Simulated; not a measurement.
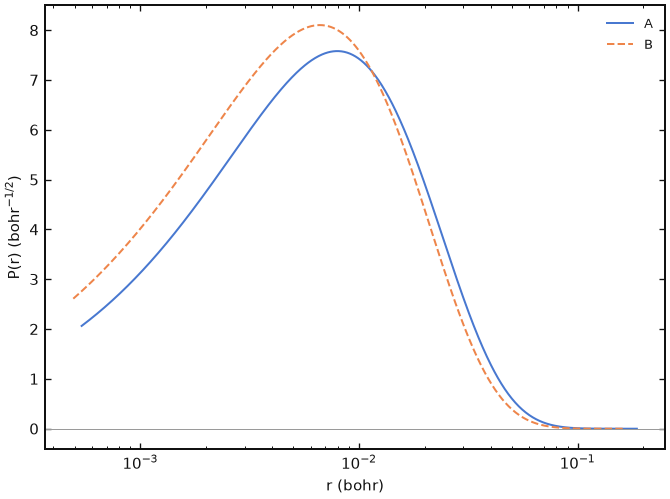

Two nuclei with the same 2 electrons, 1s2, were computed: No¹⁰⁰⁺; Np⁹¹⁺. Computed with the in-house radial solver: scalar-relativistic Kohn-Sham, PBE, spin-polarised, spherical densities, finite nucleus.

The plot shows P(r) = r R(r) of the 1s down orbital in both runs (large components where relativistic).

> Assign A and B.

A is Np⁹¹⁺ (⟨r⟩ = 0.0134 bohr, eigenvalue −132.8 keV); B is No¹⁰⁰⁺ (⟨r⟩ = 0.0116 bohr, eigenvalue −166.1 keV). The larger nuclear charge pulls the orbital in.

Cost: two timed runs behind this took 0.08 s of wall time each, on one thread (processor not recorded).
